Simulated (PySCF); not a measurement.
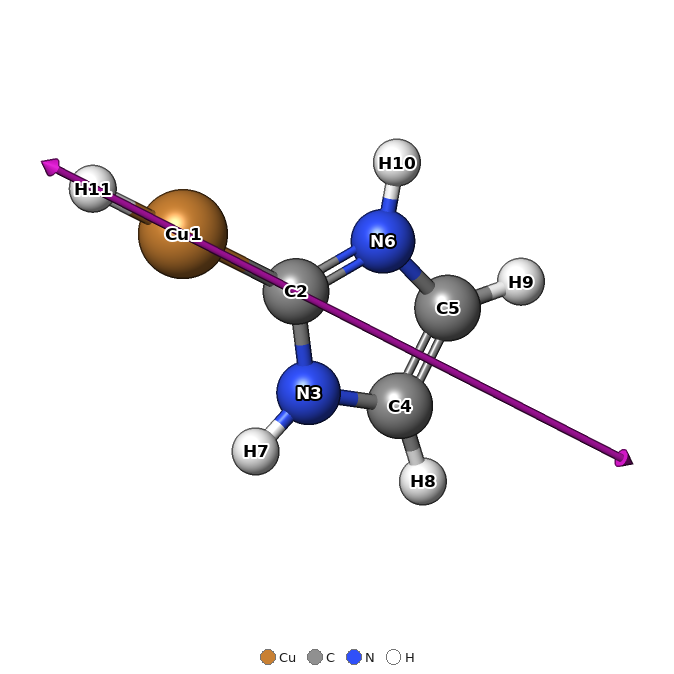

The double arrow shows the direction of the transition dipole to excited singlet state 8 (its length means nothing). Charge 0, singlet. The geometry was computed by an optimisation with PBE0-D3(BJ)/def2-SVP. No frequency run is at hand to confirm it as a minimum. Method: TDDFT CAM-B3LYP/def2-SVPD, vertical, gas phase, core orbitals frozen in the response (PySCF 2.14.0).

Question. How is the transition polarised?

Answer. In the molecular plane, nearly parallel to the Cu1–C2 bond.

Question. Where does the transition lie, and how strong is it?

Answer. 5.25 eV (236 nm), oscillator strength 0.075, of mixed character, with the largest part HOMO → LUMO+1 (weight 0.44); transition dipole 1.94 D.

Time and hardware: the TDDFT CAM-B3LYP/def2-SVPD run behind this (11 atoms in its input) took 63 s of wall time on one thread of Arm Neoverse V1, with a peak memory of 0.98 GiB. The host was shared, so the time is rough.
